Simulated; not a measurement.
# The potential across 1T-GeTe₂ under 2H-VTe₂

1T-GeTe₂ under 2H-VTe₂ between vacuum on both sides (PBE-D4, 18 × 18 k-points in the plane). The curve is the electrostatic potential energy of an electron, averaged over planes parallel to the surface; zero is the Fermi level.

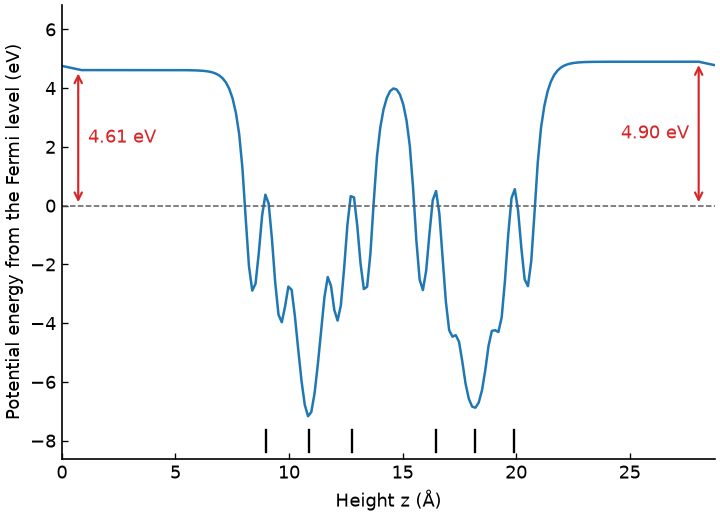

Away from the layers the potential is flat, and its height above the Fermi level is the work function: 4.90 eV on the upper face and 4.61 eV on the lower one. The difference of 0.29 eV is the step that the slab's dipole makes between its two sides. The ticks at the foot mark the six atomic layers, 10.9 Å from the first to the last. Near the atoms the curve depends on how their cores are smoothed; only its flat parts count here. Both sheets share one cell in the plane, so at least one of them is strained.

Unless a measurement is named, the values are calculated.

The run (SCF, bands and DOS, PBE-D4, spin-polarised, VGeTe4, 6 atoms, k-mesh 18×18×1, cutoff 420 eV) took 100 s on 4 threads of Arm Neoverse V1, shared host.
